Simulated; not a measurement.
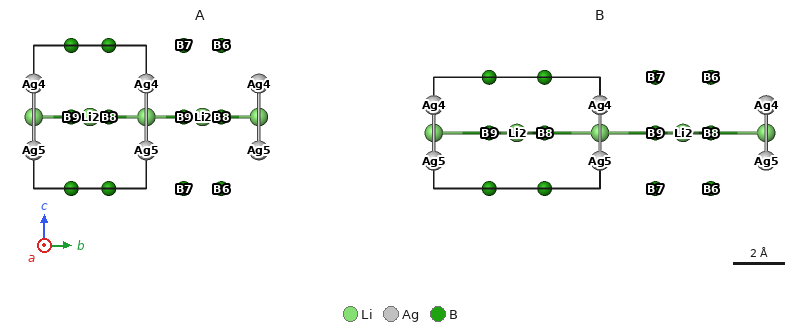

Two geometries of solid Li$_{3}$Ag$_{2}$B$_{4}$ (a generated structure, set up in P6/mmm) (coarse preliminary run), drawn at one scale. One is the start of a relaxation, the other its converged end. The picture is a ball-and-stick view of the cell of the calculation, repeated 1 × 2 × 1 with one cell outlined, seen along the a axis.

Computed with DFT PBE, scalar-relativistic, plane waves, PAW. (plane-wave cutoff 420 eV; k-point mesh 6 × 6 × 4; occupations gaussian; smearing width 0.1 eV; no spin polarisation; cell and atoms relaxed; force threshold 0.04 eV/Å; at most 70 steps)

Q: Which one is relaxed?

A: Structure B is the relaxed one. Over 13 accepted moves (16 points after the start) the energy falls by 10.554 eV per cell of the calculation. Largest force component: 0.69 eV/Å at the start, 0.0035 eV/Å at the end. Pressure: 14.81 GPa at the start and 0.06 GPa at the end. At 3 points the geometry stayed and the basis and grid were re-selected for the new cell (energy shift of 0.621 eV per cell of the calculation at most each time). The largest moves relative to the cell, 0.071 Å, are those of Ag atoms. Li and B stay in place. The drawn cell changes as follows: a = b 5.136 → 7.586 Å (+47.7 %), c 5.653 → 4.394 Å (−22.3 %); the volume changes by +69.5 %. Near-neighbour distances that change, for instance: Ag–Ag 3.009 → 2.196 Å, B–Li 1.483 → 2.190 Å, B–B 2.827 → 2.197 Å, Ag–Ag 2.645 → 2.198 Å. New near contacts form: Ag–Ag (3.01 → 2.20 Å). The space group stays P6/mmm (No. 191).

The PBE cell relaxation behind this (9 atoms in its input) took 1.8 min of wall time on one thread of Intel Xeon at 2.8 GHz (Skylake/Cascade Lake), with a peak memory of 0.58 GiB. Command: `dft run input.yaml --threads 1 --pin off --max-ram 2560MiB --backend cpu --events-out ev --progress --plain --runs-dir out`. The host was shared, so the time is rough. The program was a development build.
